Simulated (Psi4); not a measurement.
# HfO2 (SMILES [O]=[Hf]=[O]) at MN15/def2-SVP (core potential, sweep point 2)

Aim: the vertical electron affinity of HfO2 at MN15/def2-SVP (core potential, sweep point 2), from 2 runs. Input form: a Python script.

The results are computed with Psi4 1.11.

## Step 1: Starting point

HfO2: 3 atoms, total charge 0, spin state singlet. As SMILES, `[O]=[Hf]=[O]`. The shape comes from GFN2-xTB, which is rough for such elements, and wasn't checked as a minimum.

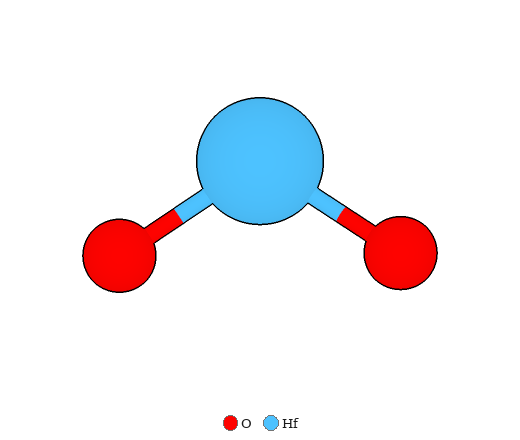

The structure, seen from a chosen angle (oxygen red, hafnium blue).

## Step 2: A single-point energy at MN15/def2-SVP (core potential, sweep point 2)

File calc.py:

```python
import psi4

psi4.set_memory('1600 MB')
psi4.set_num_threads(1)
psi4.set_output_file('output.dat', False)

mol = psi4.geometry("""
0 1
O      1.31241479     2.42931852     0.78911184
Hf     0.63147088    -0.86919843     0.63693219
O     -1.94388568    -1.56012009    -1.42604403
units au
symmetry c1
""")

psi4.set_options({
    'basis': 'def2-SVP',
    'puream': True,
    'scf_type': 'pk',
    'dft_radial_points': 99,
    'dft_spherical_points': 590,
})

E = psi4.energy('mn15')
print(f'mn15 energy: {E:.10f} Eh')
```

The run is started by

```console
$ python calc.py
```

output.dat:

```text
[...]
    !!!  WARNING: ECP capability is in beta. Please check occupations closely.  !!!
[...]
  Running in c1 symmetry.
[...]
  Nuclear repulsion =   68.366085894076377
[...]
  Multiplicity = 1
[...]
  Nalpha       = 14
  Nbeta        = 14
[...]
    Number of basis functions: 60
[...]
   @RKS iter   1:  -197.35536818672122   -2.47964e-01   2.22037e-02 ADIIS/DIIS
[...]
   @RKS iter  11:  -198.13334940456414   -2.25961e-08   4.91202e-07 DIIS
[...]
    Orbital Energies [Eh]
    ---------------------
    Doubly Occupied:
       1A    -18.743494     2A    -18.743406     3A     -2.489540
       4A     -1.354583     5A     -1.348140     6A     -1.345313
       7A     -0.850405     8A     -0.824351     9A     -0.355929
      10A     -0.335074    11A     -0.334491    12A     -0.312015
      13A     -0.307389    14A     -0.271838
[...]
  @RKS Final Energy:  -198.13334940456414
   => Energetics <=
    Nuclear Repulsion Energy =             68.3660858940763774
    One-Electron Energy =                -424.3340867737548479
    Two-Electron Energy =                 171.1757391595631930
    DFT Exchange-Correlation Energy =     -13.3410876844488691
    Empirical Dispersion Energy =           0.0000000000000000
    VV10 Nonlocal Energy =                  0.0000000000000000
    Total Energy =                       -198.1333494045641430
[...]
 Multipole Moments:
 ------------------------------------------------------------------------------------
     Multipole            Electronic (a.u.)      Nuclear  (a.u.)        Total (a.u.)
 ------------------------------------------------------------------------------------
 L = 1.  Multiply by 2.5417464519 to convert [e a0] to [Debye]
 Dipole X            :         17.9754061          -15.7697935            2.2056126
 Dipole Y            :        -17.5795482           15.4223567           -2.1571915
 Dipole Z            :         -0.0000000            0.0000000           -0.0000000
 Magnitude           :                                                    3.0851584
[...]
```

On the terminal:

```text
mn15 energy: -198.1333494046 Eh
```

It took 6.3 s on 1 thread of Intel Xeon 6975P-C (Granite Rapids), shared host; peak memory 0.85 GiB.

## Step 3: The doublet anion, same level

File calc.py:

```python
import psi4

psi4.set_memory(1600000000)
psi4.set_num_threads(1)
psi4.set_output_file('psi4.out', False)

m = psi4.geometry("""
-1 2
O      1.31241479     2.42931852     0.78911184
Hf     0.63147088    -0.86919843     0.63693219
O     -1.94388568    -1.56012009    -1.42604403
units bohr
symmetry c1
""")

options = {'basis': 'def2-SVP', 'reference': 'uks', 'puream': True, 'scf_type': 'pk', 'dft_radial_points': 99, 'dft_spherical_points': 590, 'maxiter': 150}
psi4.set_options(options)

result = psi4.energy('mn15')
print(f'total energy {result:.8f} hartree = {result * 27.211386:.5f} eV')
```

The run is started by

```console
$ python calc.py
```

psi4.out:

```text
[...]
    !!!  WARNING: ECP capability is in beta. Please check occupations closely.  !!!
[...]
  Running in c1 symmetry.
[...]
  Nuclear repulsion =   68.366085894076377
[...]
  Multiplicity = 2
[...]
  Nalpha       = 15
  Nbeta        = 14
[...]
    Number of basis functions: 60
[...]
   @UKS iter   1:  -197.43715383954520   -3.29749e-01   2.21623e-02 DIIS/ADIIS
[...]
   @UKS iter  12:  -198.20576671299801   -9.06471e-09   2.08137e-07 DIIS
[...]
   @S^2 Observed:                7.512557409E-01
[...]
    Orbital Energies [Eh]
    ---------------------
    Alpha Occupied:
       1A    -18.546425     2A    -18.546337     3A     -2.268776
       4A     -1.136479     5A     -1.128557     6A     -1.123631
       7A     -0.655224     8A     -0.628088     9A     -0.162056
      10A     -0.142341    11A     -0.137265    12A     -0.118343
      13A     -0.116423    14A     -0.080634    15A     -0.027640
    Alpha Virtual:
      16A      0.118822    17A      0.134396    18A      0.177706
      19A      0.233211    20A      0.255502    21A      0.265195
      22A      0.271145    23A      0.316870    24A      0.358621
      25A      0.387072    26A      0.390259    27A      0.396302
[...]
  @UKS Final Energy:  -198.20576671299801
   => Energetics <=
    Nuclear Repulsion Energy =             68.3660858940763774
    One-Electron Energy =                -430.0638200753338651
    Two-Electron Energy =                 176.9330957323744542
    DFT Exchange-Correlation Energy =     -13.4411282641149707
    Empirical Dispersion Energy =           0.0000000000000000
    VV10 Nonlocal Energy =                  0.0000000000000000
    Total Energy =                       -198.2057667129980132
[...]
 Multipole Moments:
 ------------------------------------------------------------------------------------
     Multipole            Electronic (a.u.)      Nuclear  (a.u.)        Total (a.u.)
 ------------------------------------------------------------------------------------
 L = 1.  Multiply by 2.5417464519 to convert [e a0] to [Debye]
 Dipole X            :         17.0054709          -15.7697935            1.2356774
 Dipole Y            :        -16.6310999           15.4223567           -1.2087433
 Dipole Z            :          0.0000003            0.0000000            0.0000003
 Magnitude           :                                                    1.7285714
[...]
```

Standard output:

```text
total energy -198.20576671 hartree = -5393.45363 eV
```

Wall time 11 s (1 thread of Intel Xeon 6975P-C (Granite Rapids), shared host); peak memory 0.85 GiB.

## Step 4: Summary of results

At MN15/def2-SVP (core potential, sweep point 2):

```
                                         quantity          value
                       singlet HfO2: total energy  -198.13335 Eh
                      singlet HfO2: dipole moment         7.84 D
                        singlet HfO2: HOMO energy       -7.40 eV
                        singlet HfO2: LUMO energy       -2.59 eV
                      singlet HfO2: HOMO–LUMO gap        4.81 eV
                      doublet anion: total energy  -198.20577 Eh
doublet anion: HOMO energy (highest over α and β)       -0.75 eV
 doublet anion: LUMO energy (lowest over α and β)        2.14 eV
                              doublet anion: ⟨S²⟩          0.751
vertical electron affinity (to the doublet anion)       1.971 eV
```

In words: At fixed nuclei the extra electron is bound by 1.97 eV (190 kJ/mol).
